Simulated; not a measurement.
Run report: CClFGeN (charge −1), geometry relaxation

System: CClFGeN, charge −1.
Method: r2SCAN/def2-SVP, RKS.

The geometry comes from this level: PBE0-D4/def2-TZVP.

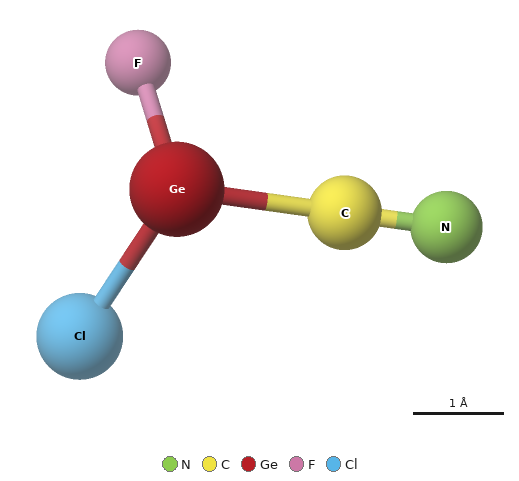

Figure 1. The starting structure (ball-and-stick view, seen on its broad side). Sticks mark near contacts. Bond lengths as drawn: Cl–Ge 2.13 Å, C–Ge 1.93 Å, C–N 1.15 Å and F–Ge 1.73 Å.

The input
```yaml
crystal:
  periodic: [false, false, false]
  atoms:
    - {symbol: N, position_ang: [1.169800, -1.332900, 1.557000]}
    - {symbol: C, position_ang: [0.647700, -0.755000, 0.707300]}
    - {symbol: Ge, position_ang: [-0.063200, 0.127200, -0.853400]}
    - {symbol: F, position_ang: [-1.722100, -0.343000, -0.913400]}
    - {symbol: Cl, position_ang: [0.017500, 2.230100, -0.539000]}
basis:
  gaussian:
    orbitals: def2-SVP
total_charge: -1
hamiltonian:
  xc: {name: r2SCAN}
relax: {}
```

Launched with:
```bash
dft run molecule.yaml --threads 1 --pin off --max-ram 3480MiB --events-out events.jsonl --progress --plain --runs-dir runs
```

Log
```
The last accepted step is kept in runs//last_step.txt (removed where the run ends without a failure and the disk answers)
Functional definition: r2SCAN
  name "r2SCAN"
  parameter k0 = 0.174
  parameter k1 = 0.065
  parameter a1 = 4.9479
  exchange = r2scan_x(k0 = k0, k1 = k1, a1 = a1)
  correlation = r2scan_c
1024 factors; their error is unknown
mean field evaluation 1: about -74266.3025 eV, gradient 3.5e1 eV
mean field evaluation 2: about -74254.7673 eV, gradient 7.6e1 eV
mean field evaluation 4: about -74269.0186 eV, gradient 4.0e0 eV
mean field evaluation 8: about -74269.0665 eV, gradient 1.6e-1 eV
mean field evaluation 16: about -74268.9949 eV, gradient 8.9e-5 eV
mean field -74268.99494114 eV, -2729.3352227541 hartree, gradient 4.9e-6 eV, S^2 0.000000; 0 other end points of the search recorded, 0 dependent functions left out
the calculation of the forces begins
reference -74268.99494819 eV, -2729.3352230130 hartree; 36, 36 occupied and 56, 56 virtual orbitals, 1024 factors
relax step   1: F+E_penalty+E_count = -74268.99494114 eV  Δ(F+E_penalty+E_count) = +0.000e0 eV  max|allowed force component| = 4.027e0 eV/Å  Δτ_max = 0.0000 Å  (30 SCF iters, accepted)
these checks for a lower state are left out or cut short: starts, cluster_reference, orbital_swaps, neighbouring_geometries, increment
1024 factors; their error is unknown
mean field -74269.82712082 eV, -2729.3658047933 hartree, gradient 2.2e-5 eV, S^2 0.000000; 0 other end points of the search recorded, 0 dependent functions left out
the calculation of the forces begins
reference -74269.82712770 eV, -2729.3658050461 hartree; 36, 36 occupied and 56, 56 virtual orbitals, 1024 factors
relax step   2: F+E_penalty+E_count = -74269.82712082 eV  Δ(F+E_penalty+E_count) = -8.322e-1 eV  max|allowed force component| = 1.468e0 eV/Å  Δτ_max = 0.1944 Å  (36 SCF iters, accepted)
these checks for a lower state are left out or cut short: starts, cluster_reference, orbital_swaps, neighbouring_geometries, increment
1024 factors; their error is unknown
mean field evaluation 32: about -74269.9057 eV, gradient 5.7e-4 eV
mean field -74269.90573323 eV, -2729.3686937458 hartree, gradient 1.8e-5 eV, S^2 0.000000; 0 other end points of the search recorded, 0 dependent functions left out
the calculation of the forces begins
reference -74269.90574000 eV, -2729.3686939947 hartree; 36, 36 occupied and 56, 56 virtual orbitals, 1024 factors
relax step   3: F+E_penalty+E_count = -74269.90573323 eV  Δ(F+E_penalty+E_count) = -7.861e-2 eV  max|allowed force component| = 4.457e-1 eV/Å  Δτ_max = 0.0946 Å  (32 SCF iters, accepted)
these checks for a lower state are left out or cut short: starts, cluster_reference, orbital_swaps, neighbouring_geometries, increment
1024 factors; their error is unknown
mean field -74269.91070274 eV, -2729.3688763722 hartree, gradient 2.3e-5 eV, S^2 0.000000; 0 other end points of the search recorded, 0 dependent functions left out
the calculation of the forces begins
reference -74269.91070953 eV, -2729.3688766217 hartree; 36, 36 occupied and 56, 56 virtual orbitals, 1024 factors
relax step   4: F+E_penalty+E_count = -74269.91070274 eV  Δ(F+E_penalty+E_count) = -4.970e-3 eV  max|allowed force component| = 1.618e-1 eV/Å  Δτ_max = 0.0163 Å  (31 SCF iters, accepted)
these checks for a lower state are left out or cut short: starts, cluster_reference, orbital_swaps, neighbouring_geometries, increment
1024 factors; their error is unknown
mean field -74269.91255435 eV, -2729.3689444175 hartree, gradient 2.2e-5 eV, S^2 0.000000; 0 other end points of the search recorded, 0 dependent functions left out
the calculation of the forces begins
reference -74269.91256115 eV, -2729.3689446674 hartree; 36, 36 occupied and 56, 56 virtual orbitals, 1024 factors
relax step   5: F+E_penalty+E_count = -74269.91255435 eV  Δ(F+E_penalty+E_count) = -1.852e-3 eV  max|allowed force component| = 8.068e-2 eV/Å  Δτ_max = 0.0110 Å  (31 SCF iters, accepted)
these checks for a lower state are left out or cut short: starts, cluster_reference, orbital_swaps, neighbouring_geometries, increment
1024 factors; their error is unknown
mean field -74269.91339539 eV, -2729.3689753251 hartree, gradient 2.2e-5 eV, S^2 0.000000; 0 other end points of the search recorded, 0 dependent functions left out
the calculation of the forces begins
reference -74269.91340220 eV, -2729.3689755753 hartree; 36, 36 occupied and 56, 56 virtual orbitals, 1024 factors
relax step   6: F+E_penalty+E_count = -74269.91339539 eV  Δ(F+E_penalty+E_count) = -8.410e-4 eV  max|allowed force component| = 1.353e-1 eV/Å  Δτ_max = 0.0111 Å  (31 SCF iters, accepted)
these checks for a lower state are left out or cut short: starts, cluster_reference, orbital_swaps, neighbouring_geometries, increment
1024 factors; their error is unknown
mean field -74269.91456847 eV, -2729.3690184351 hartree, gradient 2.5e-5 eV, S^2 0.000000; 0 other end points of the search recorded, 0 dependent functions left out
the calculation of the forces begins
reference -74269.91457529 eV, -2729.3690186856 hartree; 36, 36 occupied and 56, 56 virtual orbitals, 1024 factors
relax step   7: F+E_penalty+E_count = -74269.91456847 eV  Δ(F+E_penalty+E_count) = -1.173e-3 eV  max|allowed force component| = 7.015e-2 eV/Å  Δτ_max = 0.0255 Å  (31 SCF iters, accepted)
these checks for a lower state are left out or cut short: starts, cluster_reference, orbital_swaps, neighbouring_geometries, increment
1024 factors; their error is unknown
mean field evaluation 64: about -74269.9796 eV, gradient 1.0e-2 eV
mean field -74269.91502597 eV, -2729.3690352479 hartree, gradient 2.2e-5 eV, S^2 0.000000; 0 other end points of the search recorded, 0 dependent functions left out
the calculation of the forces begins
reference -74269.91503278 eV, -2729.3690354982 hartree; 36, 36 occupied and 56, 56 virtual orbitals, 1024 factors
relax step   8: F+E_penalty+E_count = -74269.91502597 eV  Δ(F+E_penalty+E_count) = -4.575e-4 eV  max|allowed force component| = 1.624e-2 eV/Å  Δτ_max = 0.0133 Å  (31 SCF iters, accepted)
these checks for a lower state are left out or cut short: starts, cluster_reference, orbital_swaps, neighbouring_geometries, increment
1024 factors; their error is unknown
mean field -74269.91503507 eV, -2729.3690355822 hartree, gradient 2.1e-5 eV, S^2 0.000000; 0 other end points of the search recorded, 0 dependent functions left out
the calculation of the forces begins
reference -74269.91504188 eV, -2729.3690358324 hartree; 36, 36 occupied and 56, 56 virtual orbitals, 1024 factors
relax step   9: F+E_penalty+E_count = -74269.91503507 eV  Δ(F+E_penalty+E_count) = -9.097e-6 eV  max|allowed force component| = 9.069e-3 eV/Å  Δτ_max = 0.0047 Å  (33 SCF iters, accepted)
1024 factors; their error is unknown
mean field evaluation 96: about -74269.9150 eV, gradient 5.2e-5 eV
```

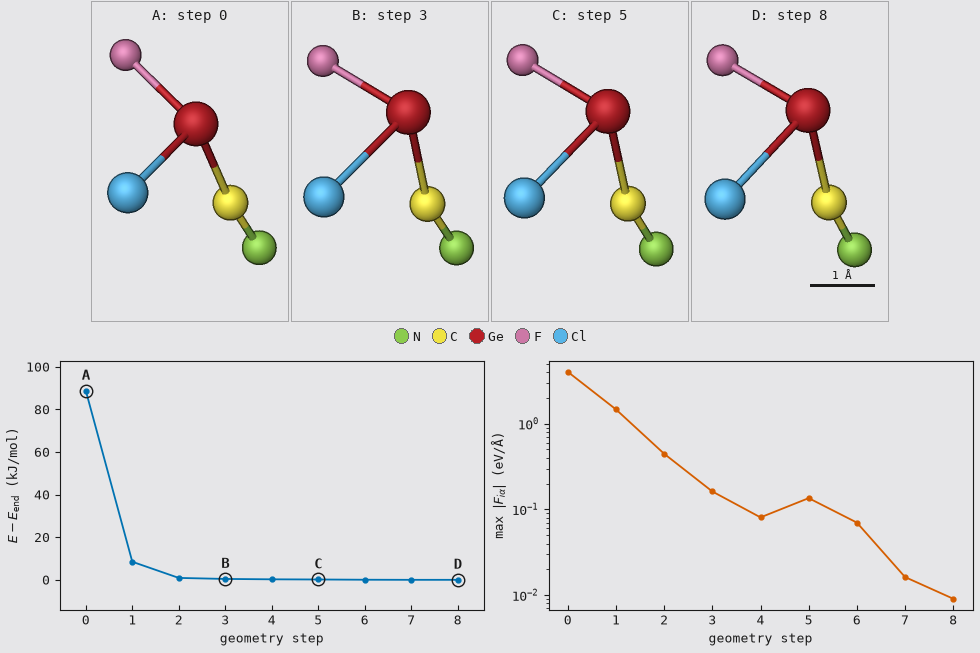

Figure 2. Frames of the relaxation (ball-and-stick view, seen at a tilt) above the curves, on which the letters mark them (the first geometry is step 0 here and step 1 in the log).

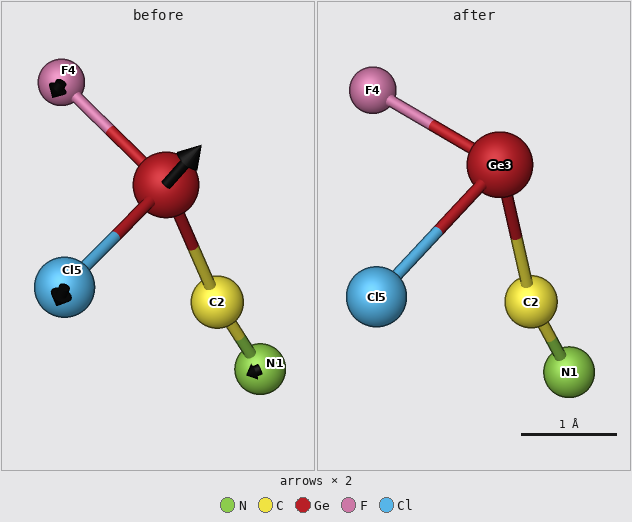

Figure 3. Before (left) and after (right) the relaxation, at one scale (ball-and-stick view, seen at a tilt). The black arrows give the displacements, magnified 2 times. The energy falls by 88.8 kJ/mol in 8 geometry steps. Largest force component: 4 eV/Å at the start, 0.0091 eV/Å at the end. The largest move after the best rigid fit is that of Ge3, 0.30 Å. By element the largest moves are Ge 0.30 Å, Cl 0.14 Å, F 0.11 Å, N 0.08 Å, C 0.04 Å. Among the contacts that change: Ge3–Cl5 2.128 → 2.315 Å, C2–Ge3 1.929 → 2.065 Å, Ge3–F4 1.725 → 1.800 Å, N1–C2 1.153 → 1.171 Å. Among the angles that change: C2–Ge3–Cl5 108.6° → 93.9°, C2–Ge3–F4 104.9° → 93.9°, F4–Ge3–Cl5 108.1° → 97.7°. (Atoms are counted from 1 in the order of the input.)

```
mean field -74269.91503507 eV, -2729.3690355822 hartree, gradient 2.1e-5 eV, S^2 0.000000; 1 other end points of the search recorded, 0 dependent functions left out
the calculation of the forces begins
reference -74269.91504188 eV, -2729.3690358324 hartree; 36, 36 occupied and 56, 56 virtual orbitals, 1024 factors
Total energy: -74269.91504188 eV, -2729.3690358324 hartree
Atom 0 at     1.127108    -1.272460     1.603534 Å, force    -0.000947     0.002417    -0.001470 eV/Å
Atom 1 at     0.634214    -0.719919     0.696530 Å, force     0.003575    -0.001130    -0.003239 eV/Å
Atom 2 at     0.006073     0.022771    -1.125187 Å, force     0.005661    -0.009069     0.005450 eV/Å
Atom 3 at    -1.730388    -0.328035    -0.809102 Å, force    -0.005657     0.004183    -0.002260 eV/Å
Atom 4 at     0.012694     2.224043    -0.407276 Å, force    -0.002632     0.003599     0.001518 eV/Å
Dipole moment:    -0.064562     0.123846    -0.619067 e Å
```

Trajectory as extended XYZ (Å, eV, eV/Å), 9 frames, from step=1 to step=9
```
5
Properties=species:S:1:pos:R:3:forces:R:3 step=1 energy=-74268.99494
N     1.1698   -1.3329    1.5570    1.4065  -1.4633   1.5305
C     0.6477   -0.7550    0.7073   -1.6279   1.3907   0.4643
Ge   -0.0632    0.1272   -0.8534    2.7275  -2.1038  -4.0268
F    -1.7221   -0.3430   -0.9134   -2.1766  -0.2029   0.8649
Cl    0.0175    2.2301   -0.5390   -0.3296   2.3793   1.1672
5
Properties=species:S:1:pos:R:3:forces:R:3 step=2 energy=-74269.82712
N     1.1597   -1.3243    1.5780   -0.0735   0.0914  -0.2526
C     0.6247   -0.7302    0.7189    0.0650  -0.1364   1.0454
Ge    0.0076    0.0475   -1.0159    0.4783  -0.3811  -1.4676
F    -1.7304   -0.3093   -0.8456   -0.4140  -0.0366   0.3023
Cl   -0.0120    2.2427   -0.4769   -0.0557   0.4627   0.3726
5
Properties=species:S:1:pos:R:3:forces:R:3 step=3 energy=-74269.90573
N     1.1270   -1.3233    1.5789   -0.2562   0.3294  -0.3440
C     0.6213   -0.7000    0.7196    0.3603  -0.3880   0.4457
Ge    0.0340    0.0237   -1.1036   -0.2864   0.0426  -0.0198
F    -1.7139   -0.3125   -0.7909    0.1258  -0.0213  -0.0920
Cl   -0.0186    2.2384   -0.4455    0.0566   0.0373   0.0101
5
Properties=species:S:1:pos:R:3:forces:R:3 step=4 energy=-74269.91070
N     1.1331   -1.3208    1.5827   -0.0976   0.1365  -0.1004
C     0.6253   -0.7051    0.7235    0.1425  -0.1560   0.1618
Ge    0.0233    0.0274   -1.0998   -0.1385   0.0025  -0.0628
F    -1.7216   -0.3196   -0.8034    0.0706   0.0021  -0.0282
Cl   -0.0104    2.2445   -0.4445    0.0229   0.0148   0.0296
5
Properties=species:S:1:pos:R:3:forces:R:3 step=5 energy=-74269.91255
N     1.1379   -1.3127    1.5883    0.0164  -0.0016   0.0795
C     0.6282   -0.7098    0.7240   -0.0127   0.0067  -0.0807
Ge    0.0149    0.0261   -1.1038   -0.0300   0.0084  -0.0243
F    -1.7273   -0.3212   -0.8124    0.0182   0.0020   0.0044
Cl   -0.0041    2.2440   -0.4376    0.0081  -0.0155   0.0210
5
Properties=species:S:1:pos:R:3:forces:R:3 step=6 energy=-74269.91339
N     1.1397   -1.3026    1.5925    0.0382  -0.0318   0.1107
C     0.6287   -0.7132    0.7204   -0.0452   0.0416  -0.1353
Ge    0.0106    0.0239   -1.1089    0.0208   0.0179   0.0002
F    -1.7298   -0.3212   -0.8159   -0.0177  -0.0041   0.0133
Cl    0.0005    2.2394   -0.4296    0.0038  -0.0236   0.0111
5
Properties=species:S:1:pos:R:3:forces:R:3 step=7 energy=-74269.91457
N     1.1402   -1.2785    1.6009   -0.0032   0.0008   0.0241
C     0.6286   -0.7196    0.7083   -0.0069   0.0058  -0.0593
Ge    0.0040    0.0196   -1.1198    0.0702   0.0259   0.0230
F    -1.7337   -0.3222   -0.8196   -0.0574  -0.0109   0.0177
Cl    0.0106    2.2271   -0.4113   -0.0026  -0.0216  -0.0056
5
Properties=species:S:1:pos:R:3:forces:R:3 step=8 energy=-74269.91503
N     1.1294   -1.2720    1.6051   -0.0057   0.0071  -0.0155
C     0.6352   -0.7219    0.6971   -0.0007  -0.0011   0.0116
Ge    0.0058    0.0218   -1.1245    0.0162  -0.0067  -0.0060
F    -1.7316   -0.3243   -0.8116   -0.0119  -0.0054   0.0052
Cl    0.0109    2.2229   -0.4076    0.0021   0.0062   0.0047
5
Properties=species:S:1:pos:R:3:forces:R:3 step=9 energy=-74269.91503
N     1.1271   -1.2725    1.6035   -0.0009   0.0024  -0.0015
C     0.6342   -0.7199    0.6965    0.0036  -0.0011  -0.0032
Ge    0.0061    0.0228   -1.1252    0.0057  -0.0091   0.0054
F    -1.7304   -0.3280   -0.8091   -0.0057   0.0042  -0.0023
Cl    0.0127    2.2240   -0.4073   -0.0026   0.0036   0.0015
```

Results in brief

| quantity | value |
| --- | --- |
| outcome | converged |
| total energy | −2729.369036 hartree |
| basis functions | 92 |
| largest force | 0.012 eV/Å |
| SCF solution under orbital rotations | stable |
| hardware | 1 thread of Arm Neoverse V1, 24 GiB of memory available, shared host |
| wall time | 74 s |
| peak memory | 0.16 GiB |
